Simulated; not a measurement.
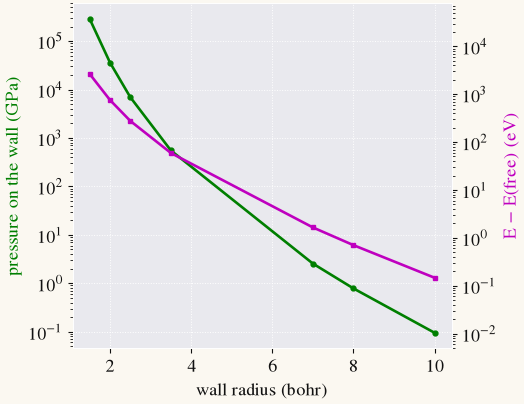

The neutral lawrencium atom in the configuration [Rn] 5f14 7s2 7p1. It is put inside a hard spherical wall of varying radius. Theory: scalar-relativistic Kohn-Sham, r2SCAN, spin-unpolarised, spherical densities, finite nucleus (computed with the in-house radial solver). The plot shows the pressure on the wall (left axis) and the energy above the free species (right axis).

**How do pressure and energy grow as the wall closes in?**

The pressure grows from 0.095 GPa at 10 bohr through 550 GPa at 3.5 bohr to 290000 GPa at 1.5 bohr, and the energy above the free species from 0.147 eV through 59.2 eV to 2641 eV. The pressure is −dE/dV with V = 4πR³/3.

Cost: 8 timed runs behind this took 0.12 to 0.14 s of wall time each (median 0.12 s), on one thread (processor not recorded).
